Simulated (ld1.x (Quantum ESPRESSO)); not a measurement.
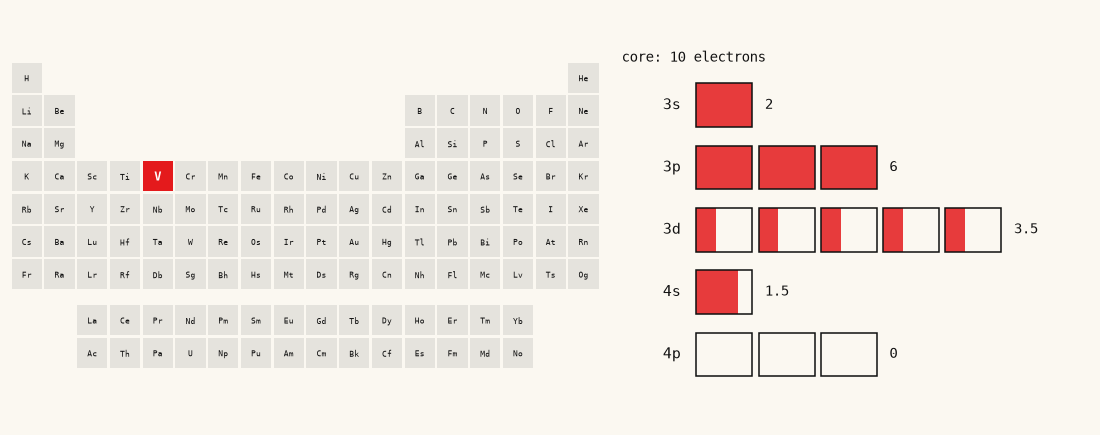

*Left, the place of vanadium in the periodic table; right, the valence shells of the reference configuration: a box for each of the 2l + 1 orbitals, shaded by the share of the shell that is filled, with the electron count at the right.*

## V: pseudopotential generation

Vanadium (V, Z = 23), core [Ne], reference valence 3s2 3p6 3d3.5 4s1.5 4p0, valence charge 13. Level asked for: ultrasoft potential, PBE, scalar-relativistic, made with ld1.x (Quantum ESPRESSO) 7.5.

## Input file
```
 &input
   title='V', zed=23., rel=1, dft='PBE', iswitch=3,
   config='[Ar] 3d3.5 4s1.5 4p0',
   nld=3, rlderiv=1.70, eminld=-7.0, emaxld=5.0, deld=0.02
 /
 &inputp
   pseudotype=3, tm=.true., lloc=-1, rcloc=1.20,
   nlcc=.true., new_core_ps=.true.,
   which_augfun='PSQ', rmatch_augfun=1.10,
   file_pseudopw='V.UPF', file_wfcaegen='ae.wfc', file_wfcncgen='nc.wfc', file_beta='beta', file_chi='chi', file_wfcusgen='us.wfc'
 /
6
3S  1  0   2.00   0.00  1.40  1.55  0.0
4S  2  0   1.50   0.00  1.40  1.55  0.0
3P  2  1   6.00   0.00  1.40  1.50  0.0
4P  3  1   0.00   0.00  1.40  1.50  0.0
3D  3  2   3.50   0.00  1.05  1.50  0.0
3D  3  2   0.00   0.15  1.05  1.50  0.0
 &test
   configts(1)='3s2 3p6 3d3.5 4s1.5 4p0'
 /
```

Launched with:
```bash
ld1.x < V.in > V.out
```

## Log
```
     Program LD1 v.7.5
     --------------------------- All-electron run ----------------------------

     V
     scalar relativistic calculation

     atomic number is 23.00
     dft =PBE   lsd =0 sic =0 latt =0  beta=0.20 tr2=1.0E-14
     Exchange-correlation= PBE
                           (   1   4   3   4   0   0   0)
     mesh =1181 r(mesh) = 100.93793 a.u. xmin = -7.00 dx = 0.01250
     1 Ry =  13.60569312 eV, c = 137.03599908

     n l     nl                  e(Ry)          e(Ha)          e(eV)
     1 0     1S 1( 2.00)      -394.1477      -197.0738     -5362.6524
     2 0     2S 1( 2.00)       -44.1207       -22.0603      -600.2927
     2 1     2P 1( 6.00)       -36.8111       -18.4056      -500.8411
     3 0     3S 1( 2.00)        -5.0113        -2.5057       -68.1823
     3 1     3P 1( 6.00)        -3.0924        -1.5462       -42.0738
     3 2     3D 1( 3.50)        -0.2650        -0.1325        -3.6054
     4 0     4S 1( 1.50)        -0.3117        -0.1558        -4.2406
     4 1     4P 1( 0.00)        -0.0896        -0.0448        -1.2193

     final scf error:  9.2E-15 reached in  32 iterations

     Etot =   -1898.008797 Ry,    -949.004398 Ha,  -25823.725234 eV

     Ekin =    1915.576588 Ry,     957.788294 Ha,   26062.747214 eV
     Encl =   -4520.565204 Ry,   -2260.282602 Ha,  -61505.422905 eV
     Eh   =     797.370416 Ry,     398.685208 Ha,   10848.777189 eV
     Exc  =     -90.390598 Ry,     -45.195299 Ha,   -1229.826732 eV

     normalization and overlap integrals

     s(1S/1S) =  1.000000  <r> =   0.0664  <r2> =    0.0059  r(max) =   0.0435
     s(2S/2S) =  1.000000  <r> =   0.3082  <r2> =    0.1123  r(max) =   0.2565
     s(2P/2P) =  1.000000  <r> =   0.2740  <r2> =    0.0925  r(max) =   0.2074
     s(3S/3S) =  1.000000  <r> =   0.9515  <r2> =    1.0456  r(max) =   0.8204
     s(3P/3P) =  1.000000  <r> =   1.0226  <r2> =    1.2350  r(max) =   0.8517
     s(3D/3D) =  1.000000  <r> =   1.5598  <r2> =    3.4129  r(max) =   0.9067
     s(4S/4S) =  1.000000  <r> =   3.4689  <r2> =   13.9726  r(max) =   2.8278
     s(4P/4P) =  1.000000  <r> =   5.0292  <r2> =   30.1549  r(max) =   3.8652

     ------------------------ End of All-electron run ------------------------

     --------------------- Generating US pseudopotential ---------------------

      Generating local potential from pseudized AE potential:
      Matching radius rcloc =   1.2000

      Local pseudo, rcloc= 1.209 Estimated cut-off energy=    16.94 Ry

      Computing core charge for nlcc:

       r > 0.48 : true rho core
      Core charge pseudized with two Bessel functions
      Integrated core pseudo-charge :   6.55
      Wfc-us  3S rcutus= 1.552  Estimated cut-off energy=    22.38 Ry
      Wfc-us  4S rcutus= 1.552  Estimated cut-off energy=    45.52 Ry
      Wfc-us  3P rcutus= 1.514  Estimated cut-off energy=    36.14 Ry
      Wfc-us  4P rcutus= 1.514  Estimated cut-off energy=    64.46 Ry
      Wfc-us  3D rcutus= 1.514  Estimated cut-off energy=    49.77 Ry
      Wfc-us  3D rcutus= 1.514  Estimated cut-off energy=    51.80 Ry

     Q pseudized with Bessel functions
     Expected ecutrho=     329.1567 due to l1=  2   l2=  2

 %%%%%%%%%%%%%%%%%%%%%%%%%%%%%%%%%%%%%%%%%%%%%%%%%%%%%%%%%%%%%%%%%%%%%%%%%%%%%%
     Error in routine chargeps (1):
     negative rho
 %%%%%%%%%%%%%%%%%%%%%%%%%%%%%%%%%%%%%%%%%%%%%%%%%%%%%%%%%%%%%%%%%%%%%%%%%%%%%%

     stopping ...
```

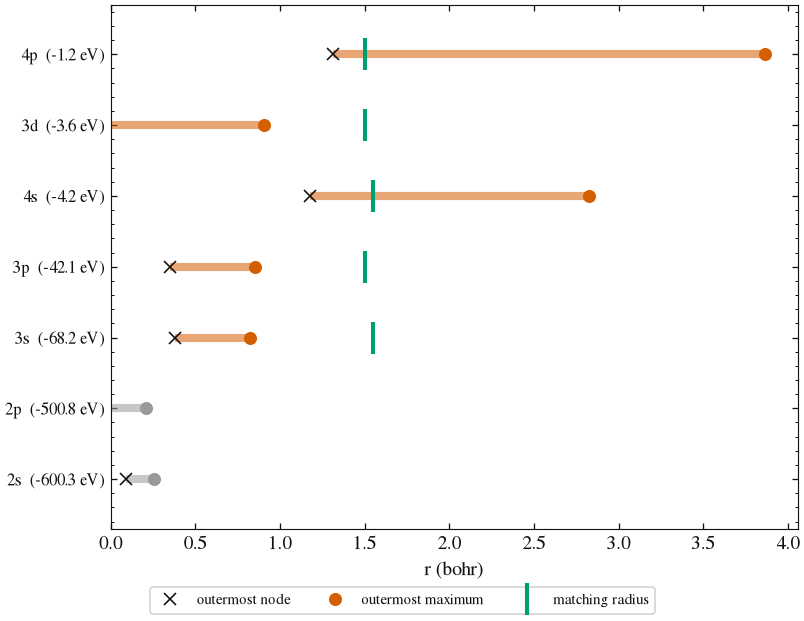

*Outer shells of the all-electron reference atom: each bar runs from the outermost node (or the nucleus) to the outermost maximum of u(r); the tick is the radius chosen for the pseudo-wave. Shells without a tick have no pseudo-wave of their own. Levels, nodes and maxima are from ld1.x, scalar-relativistic.*

- Radii against the shells: 3s: 1.55 bohr, outside the maximum; 3p: 1.50 bohr, outside the maximum; 4s: 1.55 bohr, between node and maximum; 3d: 1.50 bohr, outside the maximum; 4p: 1.50 bohr, between node and maximum.

## Outcome

| quantity | value |
| --- | --- |
| outcome | ended with an error |
| hardware | 1 CPU thread, shared host |

## What went wrong

The generator stopped with the message “chargeps: negative rho”. In words: the spherical valence density built from the smooth waves and the augmentation charge turned negative at some radius.

Time and hardware: the run behind this lasted 0.11 s of wall time on one thread (processor not recorded).
